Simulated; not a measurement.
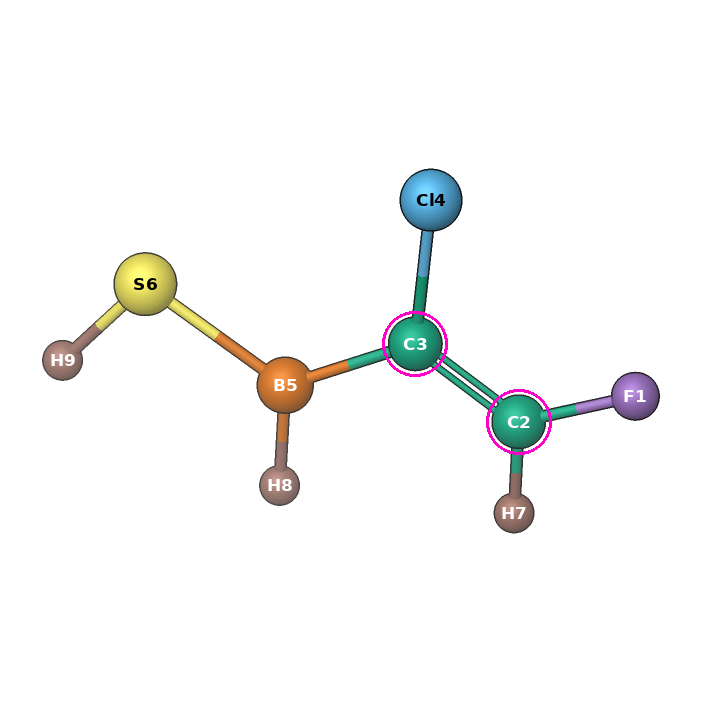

Distant atoms are faded towards the background colour. Circles mark the stereogenic atoms. Computed geometry: PBE0-D4/def2-TZVP optimisation. No frequency run is at hand to confirm it as a minimum.

### Give the R/S and E/Z labels.

C2=C3: Z.

### Give a SMILES with the stereochemistry.

F/C=C(\Cl)BS

The PBE0-D4/def2-TZVP relaxation behind this (9 atoms in its input) took 38 s of wall time on 4 threads of Arm Neoverse V1. The host was shared with other jobs. The program was a development build.
